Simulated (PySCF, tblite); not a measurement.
**CH₁₀GeSSi₂: geometry, infrared bands and NMR shifts**

Aim: predict the infrared bands and NMR shifts of CH₁₀GeSSi₂ (`[SiH3]S[SiH2][CH2][GeH3]`).

Programs: tblite 0.8.0 and PySCF 2.14.0, with density-fitted response routines of our own. Each step states its level of theory. These are calculated values for one molecule in the gas phase, unless marked as measured. Atoms are numbered from 0 throughout.

**1. The starting structure**

15 atoms, charge 0, multiplicity 1; geometry from: force field or distance geometry start.

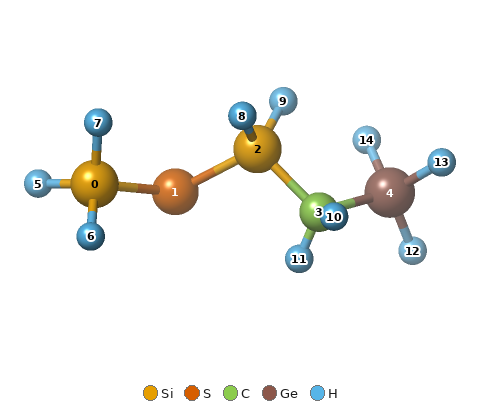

As it starts; silicon amber, sulfur orange, carbon green, germanium brown, hydrogen blue, atoms numbered; sticks join atoms by distance.

**2. Geometry optimisation with GFN2-xTB**

Job settings and geometry (Å):

```
{"job": {"kind": "relax", "xc": "GFN2-xTB", "basis": "xTB"}, "charge": 0, "multiplicity": 1}
Si     3.396900    -0.165800     0.311800
S      1.393000     0.123700     1.040700
Si     0.050000     0.604500    -0.542500
C     -1.231800    -0.756600    -0.676200
Ge    -2.944800     0.018800    -0.221700
H      4.294000     0.190500     1.422000
H      3.647400    -1.542200    -0.118400
H      3.625200     0.785000    -0.783700
H      0.757500     0.807400    -1.803500
H     -0.647200     1.878800    -0.218700
H     -1.252300    -1.236200    -1.662600
H     -1.002800    -1.547400     0.075000
H     -3.734900    -0.836300     0.795600
H     -3.692200     0.258400    -1.551400
H     -2.662500     1.425500     0.405900
```

Run with:

```bash
$ OMP_NUM_THREADS=1 python probes_run.py task.json out
```

The driver reads the jobs from task.json and runs them one after another.

The program printed:

```text
step      E/eV     max force
  0    -432.49383    1.232
  1    -432.56206    0.762
  2    -432.60773    0.546
  3    -432.63288    0.500
  4    -432.65982    0.568
  5    -432.67940    0.384
  6    -432.69783    0.443
  7    -432.71102    0.392
  8    -432.72397    0.419
  9    -432.73220    0.322
 10    -432.73737    0.249
 11    -432.74138    0.268
 12    -432.74586    0.216
 13    -432.75000    0.209
 14    -432.75360    0.171
 15    -432.75697    0.163
 16    -432.76048    0.212
 17    -432.76431    0.213
 18    -432.76795    0.215
 19    -432.77080    0.160
 20    -432.77310    0.141
 21    -432.77504    0.128
 22    -432.77633    0.087
 23    -432.77716    0.084
 24    -432.77787    0.092
 25    -432.77879    0.091
 26    -432.77988    0.087
 27    -432.78075    0.060
 28    -432.78124    0.047
 29    -432.78153    0.045
 30    -432.78183    0.052
 31    -432.78220    0.051
 32    -432.78255    0.053
 33    -432.78280    0.037
 34    -432.78300    0.032
 35    -432.78322    0.039
 36    -432.78353    0.067
 37    -432.78394    0.088
 38    -432.78448    0.092
 39    -432.78515    0.073
 40    -432.78594    0.091
 41    -432.78681    0.102
 42    -432.78774    0.087
 43    -432.78888    0.129
 44    -432.79065    0.162
 45    -432.79361    0.216
 46    -432.79789    0.316
 47    -432.80316    0.314
 48    -432.80838    0.194
 49    -432.80817    0.304
 50    -432.81647    0.219
 51    -432.82031    0.152
 52    -432.82696    0.106
 53    -432.82985    0.109
 54    -432.83208    0.090
 55    -432.83335    0.071
 56    -432.83494    0.072
 57    -432.83684    0.066
 58    -432.83793    0.056
 59    -432.83836    0.038
 60    -432.83860    0.036
 61    -432.83887    0.035
 62    -432.83922    0.046
 63    -432.83952    0.041
 64    -432.83968    0.022
 65    -432.83973    0.018
 66    -432.83977    0.015
 67    -432.83983    0.016
 68    -432.83989    0.016
 69    -432.83997    0.020
 70    -432.84002    0.016
 71    -432.84004    0.013
 72    -432.84006    0.011
 73    -432.84008    0.011
 74    -432.84010    0.012
 75    -432.84014    0.018
 76    -432.84018    0.024
 77    -432.84025    0.024
 78    -432.84033    0.019
 79    -432.84038    0.015
 80    -432.84042    0.014
 81    -432.84045    0.020
 82    -432.84050    0.023
 83    -432.84057    0.019
 84    -432.84062    0.013
 85    -432.84064    0.013
 86    -432.84065    0.012
 87    -432.84067    0.011
 88    -432.84071    0.017
 89    -432.84077    0.020
 90    -432.84084    0.017
 91    -432.84088    0.011
 92    -432.84090    0.012
 93    -432.84092    0.012
 94    -432.84097    0.016
 95    -432.84106    0.024
 96    -432.84121    0.034
 97    -432.84140    0.039
 98    -432.84155    0.031
 99    -432.84166    0.027
100    -432.84178    0.037
101    -432.84204    0.058
102    -432.84256    0.076
103    -432.84331    0.074
104    -432.84400    0.072
105    -432.84340    0.184
106    -432.84514    0.053
107    -432.84562    0.056
108    -432.84534    0.263
109    -432.84797    0.073
110    -432.84937    0.080
111    -432.84977    0.300
112    -432.85292    0.075
113    -432.85494    0.088
114    -432.85727    0.314
115    -432.86181    0.091
116    -432.86510    0.087
117    -432.86713    0.300
118    -432.87007    0.072
119    -432.87115    0.078
120    -432.87258    0.221
121    -432.87473    0.115
122    -432.87768    0.078
123    -432.88316    0.123
124    -432.88427    0.209
125    -432.88592    0.067
126    -432.88666    0.076
127    -432.88816    0.055
128    -432.88917    0.076
129    -432.88976    0.079
130    -432.89050    0.074
131    -432.89128    0.046
132    -432.89176    0.047
133    -432.89205    0.063
134    -432.89228    0.052
135    -432.89252    0.043
136    -432.89273    0.040
137    -432.89288    0.034
138    -432.89306    0.032
139    -432.89327    0.037
140    -432.89349    0.050
141    -432.89379    0.053
142    -432.89415    0.062
143    -432.89459    0.063
144    -432.89509    0.059
145    -432.89561    0.089
146    -432.89622    0.109
147    -432.89689    0.096
148    -432.89790    0.076
149    -432.89849    0.070
150    -432.89919    0.090
151    -432.89963    0.072
152    -432.90017    0.066
153    -432.90048    0.033
154    -432.90066    0.030
155    -432.90086    0.036
156    -432.90108    0.045
157    -432.90134    0.043
158    -432.90165    0.034
159    -432.90201    0.049
160    -432.90245    0.058
161    -432.90301    0.070
162    -432.90362    0.064
163    -432.90422    0.056
164    -432.90460    0.045
165    -432.90490    0.061
166    -432.90531    0.068
167    -432.90579    0.058
168    -432.90621    0.059
169    -432.90656    0.069
170    -432.90685    0.051
171    -432.90719    0.044
172    -432.90737    0.040
173    -432.90746    0.028
174    -432.90751    0.020
175    -432.90757    0.017
176    -432.90762    0.020
177    -432.90767    0.026
178    -432.90775    0.030
179    -432.90790    0.032
180    -432.90818    0.041
181    -432.90868    0.062
182    -432.90941    0.084
183    -432.91025    0.113
184    -432.90976    0.194
185    -432.91232    0.075
186    -432.91322    0.052
187    -432.91487    0.103
188    -432.91599    0.100
189    -432.91752    0.084
190    -432.91939    0.066
191    -432.92108    0.125
192    -432.92132    0.105
193    -432.92259    0.132
194    -432.92345    0.080
195    -432.92419    0.064
196    -432.92506    0.051
197    -432.92552    0.075
198    -432.92616    0.039
199    -432.92661    0.061
200    -432.92703    0.033
201    -432.92739    0.038
202    -432.92771    0.045
203    -432.92793    0.051
204    -432.92816    0.032
205    -432.92832    0.024
206    -432.92843    0.023
207    -432.92851    0.025
208    -432.92862    0.026
209    -432.92870    0.021
210    -432.92877    0.023
211    -432.92884    0.025
212    -432.92893    0.031
213    -432.92899    0.029
214    -432.92904    0.027
215    -432.92909    0.017
216    -432.92915    0.015
217    -432.92923    0.016
218    -432.92928    0.022
219    -432.92934    0.021
220    -432.92940    0.021
221    -432.92949    0.024
222    -432.92959    0.026
223    -432.92966    0.020
224    -432.92971    0.016
225    -432.92975    0.015
226    -432.92979    0.012
227    -432.92982    0.014
228    -432.92985    0.012
229    -432.92987    0.010
230    -432.92989    0.010
231    -432.92991    0.011
232    -432.92993    0.009
```

Relaxation path: (not every step is listed)

```tsv
step	energy from step 0 (eV)	largest force (eV/Å)
0	0.0000	1.2316
1	-0.0682	0.7620
2	-0.1139	0.5462
3	-0.1390	0.4996
4	-0.1660	0.5682
5	-0.1856	0.3838
6	-0.2040	0.4431
7	-0.2172	0.3916
8	-0.2301	0.4192
29	-0.2877	0.0447
50	-0.3226	0.2191
71	-0.3462	0.0129
92	-0.3471	0.0119
113	-0.3611	0.0875
134	-0.3985	0.0517
155	-0.4070	0.0359
176	-0.4138	0.0198
197	-0.4317	0.0749
218	-0.4355	0.0220
227	-0.4360	0.0139
228	-0.4360	0.0122
229	-0.4360	0.0100
230	-0.4361	0.0103
231	-0.4361	0.0106
232	-0.4361	0.0092
```

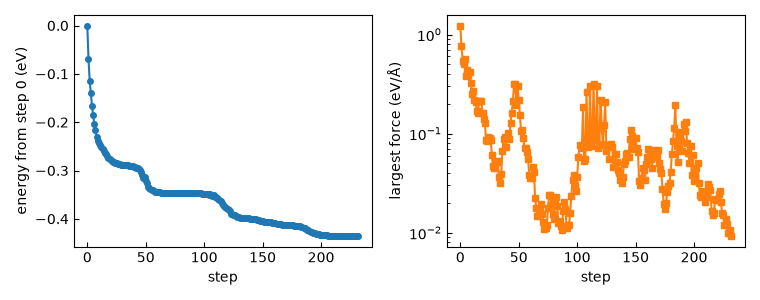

Energy and force, step by step.

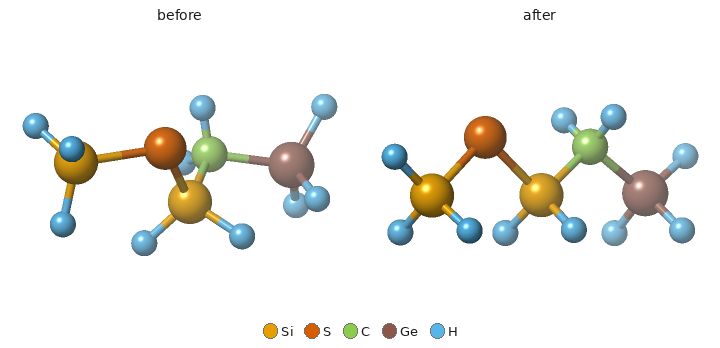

Before and after, at one scale.

Distances of close pairs at the start and the end, largest changes first:

```tsv
bond	before (Å)	after (Å)	change (Å)
Ge4–H14	1.566	1.495	-0.071
Ge4–H13	1.544	1.494	-0.050
Ge4–H12	1.546	1.499	-0.047
Si2–H9	1.488	1.463	-0.025
C3–H11	1.114	1.090	-0.025
C3–Ge4	1.934	1.959	+0.024
S1–Si2	2.131	2.152	+0.020
Si0–H5	1.471	1.451	-0.020
```

The next job starts from the end point, and lists it.

**3. Harmonic vibrations with GFN2-xTB**

Job settings and geometry (Å):

```
{"job": {"kind": "ir", "xc": "GFN2-xTB", "basis": "xTB"}, "charge": 0, "multiplicity": 1}
Si     3.501425     0.171886     0.052765
S      1.762964    -0.937647     0.621171
Si     0.164750     0.147908    -0.325592
C     -1.418093    -0.777141     0.125804
Ge    -2.984603     0.112227    -0.643395
H      4.580584    -0.545718     0.705981
H      3.600473     0.157118    -1.401284
H      3.351562     1.538505     0.536454
H      0.407831     0.158247    -1.768143
H      0.178949     1.517935     0.187626
H     -1.366407    -1.803456    -0.236937
H     -1.521188    -0.833136     1.208980
H     -4.263040    -0.582921    -0.284676
H     -2.903292     0.158172    -2.134824
H     -3.096330     1.526009    -0.171497
```

The program printed:

```text
mode    cm-1     km/mol
  1      33.3      0.14
  2      41.1      4.23
  3      63.1      1.47
  4      84.3      0.22
  5     116.9      0.43
  6     127.5      2.09
  7     149.1      1.38
  8     430.3     39.01
  9     452.3      6.38
 10     467.3     62.23
 11     499.9     35.15
 12     515.5    103.61
 13     528.4     37.61
 14     569.5    100.69
 15     578.0     53.17
 16     615.4     61.53
 17     703.2    602.33
 18     709.2    151.57
 19     750.9    173.21
 20     761.0    574.31
 21     767.8    224.96
 22     772.0     38.75
 23     791.4    212.49
 24     816.1    340.87
 25     864.8     73.41
 26     867.7    129.37
 27     985.8      0.38
 28    1099.7    137.01
 29    1421.1      1.16
 30    1975.2    201.39
 31    2058.4    434.98
 32    2077.3    409.85
 33    2242.6    301.14
 34    2260.9    104.42
 35    2303.9    390.06
 36    2315.5    169.61
 37    2371.4    196.05
 38    2968.8     22.17
 39    2978.0     15.46
```

The strongest bands and the atoms that carry them (share of the mass-weighted mode):

```tsv
cm⁻¹	km/mol	atoms
703	602.3	H9 45 %, H8 40 %
761	574.3	H5 18 %, H8 16 %, H9 16 %, H7 14 %
768	225.0	H9 19 %, H8 19 %, H7 15 %, H6 13 %
816	340.9	C3 18 %, H12 15 %, H13 14 %, Si2 14 %
2058	435.0	H12 46 %, H14 29 %, H13 23 %
2077	409.9	H13 53 %, H14 45 %
2243	301.1	H9 51 %, H8 43 %
2304	390.1	H6 50 %, H7 45 %
```

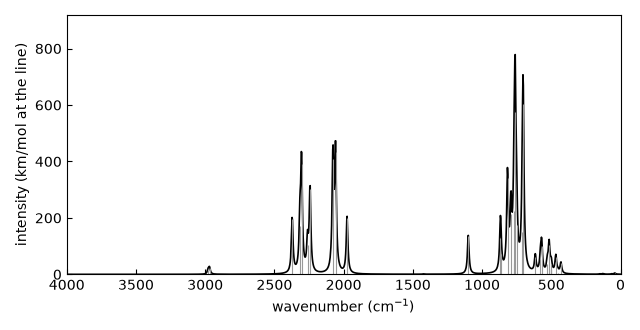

The infrared spectrum from these modes, unscaled. Lines are broadened to a width of 14 cm⁻¹ (Lorentzian).

**4. Shielding tensors: PBE0/pcSseg-1**

Settings changed since step 3:

```diff
@@ -1,2 +1,2 @@
-{"job": {"kind": "ir", "xc": "GFN2-xTB", "basis": "xTB"}, "charge": 0, "multiplicity": 1}
+{"job": {"kind": "nmr", "xc": "PBE0", "basis": "pcSseg-1"}, "charge": 0, "multiplicity": 1}
 Si     3.501425     0.171886     0.052765
```

Level: GIAO PBE0/pcSseg-1 NMR shielding, non-relativistic, gas phase.

The program printed:

```text
coarse grid: 56456 points
cycle   1  E = -3097.3040462156  dE = -5.684e-01  |g| = 9.006e-01  |ddm| = 3.541e+00
cycle   2  E = -3097.2722131788  dE =  3.183e-02  |g| = 9.212e-01  |ddm| = 1.106e+00
cycle   3  E = -3097.3728963314  dE = -1.007e-01  |g| = 9.601e-02  |ddm| = 7.194e-01
cycle   4  E = -3097.3747530522  dE = -1.857e-03  |g| = 3.646e-02  |ddm| = 1.297e-01
cycle   5  E = -3097.3750938692  dE = -3.408e-04  |g| = 5.129e-03  |ddm| = 3.841e-02
cycle   6  E = -3097.3750997656  dE = -5.896e-06  |g| = 1.136e-03  |ddm| = 6.896e-03
final grid: 113568 points
cycle   7  E = -3097.3751067685  dE =  1.514e-08  |g| = 1.211e-03  |ddm| = 3.554e-03
cycle   8  E = -3097.3751066232  dE =  1.453e-07  |g| = 1.451e-03  |ddm| = 3.847e-03
cycle   9  E = -3097.3751072171  dE = -5.939e-07  |g| = 9.662e-05  |ddm| = 2.005e-03
cycle  10  E = -3097.3751072186  dE = -1.500e-09  |g| = 9.708e-06  |ddm| = 9.565e-05
cycle  11  E = -3097.3751072186  dE = -1.364e-11  |g| = 2.563e-06  |ddm| = 1.269e-05
converged SCF energy = -3097.3751072186

GIAO shielding tensors (ppm)
atom      isotropic    diamagn.    paramagn.     s11        s22        s33       span
  0 Si     409.247     879.652    -470.405    370.791    399.785    457.165     86.373
  1 S      825.670    1061.579    -235.909    777.908    818.612    880.490    102.582
  2 Si     371.666     881.419    -509.753    327.658    363.850    423.489     95.831
  3 C      195.631     257.306     -61.675    193.655    194.148    199.089      5.435
  4 Ge    1571.693    2754.267   -1182.574   1507.583   1510.928   1696.567    188.984
  5 H       27.058      28.485      -1.427     22.975     24.650     33.550     10.575
  6 H       27.111      28.941      -1.830     22.986     25.344     33.003     10.017
  7 H       27.120      29.094      -1.975     23.011     25.381     32.967      9.957
  8 H       26.877      31.353      -4.476     21.996     27.226     31.409      9.414
  9 H       26.873      31.470      -4.597     21.965     27.260     31.395      9.430
 10 H       31.287      31.790      -0.503     24.783     30.262     38.816     14.033
 11 H       31.302      32.323      -1.021     24.744     30.329     38.833     14.089
 12 H       27.916      27.801       0.115     20.957     22.341     40.451     19.494
 13 H       28.231      28.700      -0.469     21.290     23.640     39.763     18.473
 14 H       28.228      28.763      -0.535     21.264     23.691     39.729     18.466
```

It took 29 s on 1 thread of Arm Neoverse V1, shared host; peak memory 0.86 GiB.

Shifts follow as δ = σ(reference) − σ, with reference shieldings (ppm) from runs at the same level and on the same kind of geometry: ¹H TMS 31.72, ¹³C TMS 186.9, ²⁹Si TMS 349.2, ³³S CS2 504, ⁷³Ge GeMe4 1331. The references are single molecules in the gas phase. Atoms listed in one row are averaged.

```tsv
atoms	environment	σ (ppm)	δ (ppm)
C3	sp3 CH2 bonded to Ge and Si	195.6	-8.7
H8, H9	hydrogen on a silicon bonded to C, S	26.88	4.84
H5, H6, H7	hydrogen on a silicon bonded to S	27.10	4.62
H12, H13, H14	hydrogen on a germanium bonded to C	28.13	3.59
H10, H11	hydrogen on an sp3 CH2 bonded to Ge and Si	31.29	0.42
Si2	silicon bonded to C, S, 2 H	371.7	-22.5
Si0	silicon bonded to S, 3 H	409.2	-60.1
S1	sulfur bonded to 2 Si	826	-322
Ge4	germanium bonded to C, 3 H	1572	-241
```

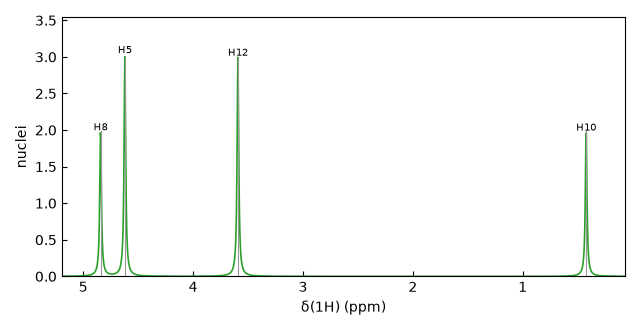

¹H lines at the computed shifts, without couplings. Lines are broadened to a width of 0.02 ppm (Lorentzian).

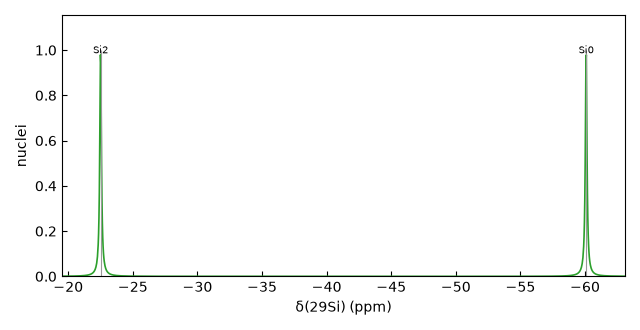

²⁹Si lines at the computed shifts, without couplings. Lines are broadened to a width of 0.15 ppm (Lorentzian).

Charges from the same density, by scheme (e):

```tsv
atoms	Mulliken	IAO	Hirshfeld	ESP fit
Si0	0.46	0.55	0.30	0.39
S1	-0.55	-0.44	-0.19	-0.42
Si2	0.63	0.70	0.31	0.41
C3	-0.80	-0.78	-0.23	-0.44
Ge4	0.20	0.49	0.31	0.28
```

Hirshfeld charges:

Si0 0.30; S1 -0.19; Si2 0.31; C3 -0.23; Ge4 0.31; H5 -0.06; H6 -0.07; H7 -0.07; H8 -0.08; H9 -0.08; H10 0.05; H11 0.05; H12 -0.07; H13 -0.07; H14 -0.07

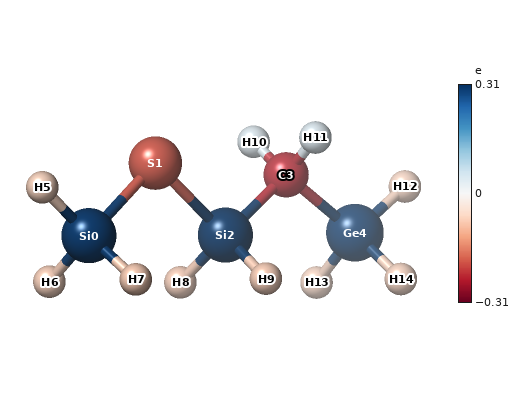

Hirshfeld charges, as colours on the atoms.

Mayer bond orders: Si0–S1 0.95, S1–Si2 0.94, Si2–C3 0.91, C3–Ge4 0.95.

**5. Results**

```
                                                              quantity                       value
                             strongest single infrared mode (GFN2-xTB)        703 cm⁻¹, 602 km/mol
                                          zero-point energy (GFN2-xTB)               57.4 kcal/mol
                                ¹³C shifts against TMS (PBE0/pcSseg-1)                    -8.7 ppm
¹H shifts against TMS (PBE0/pcSseg-1, means over atoms taken as alike)  4.84, 4.62, 3.59, 0.42 ppm
                               ²⁹Si shifts against TMS (PBE0/pcSseg-1)            -22.5, -60.1 ppm
                                ³³S shifts against CS2 (PBE0/pcSseg-1)                    -322 ppm
                             ⁷³Ge shifts against GeMe4 (PBE0/pcSseg-1)                    -241 ppm
```

What this shows: The optimisation took 232 steps and gained 0.436 eV; among the close pairs (by a distance rule), Ge4–H14 changed most, from 1.566 to 1.495 Å. No mode is imaginary among the 39: a minimum at this level. The strongest single mode, at 703 cm⁻¹, moves mainly H9 and H8. Unscaled tight-binding wavenumbers are off by several per cent, some by more. Its intensities can rank the bands wrongly. At PBE0/pcSseg-1: Shielding is most anisotropic at Ge4 (span 189 ppm, paramagnetic term -1183 ppm). Spin-orbit coupling is left out, which matters for shieldings and couplings at and beside the heavy atoms.
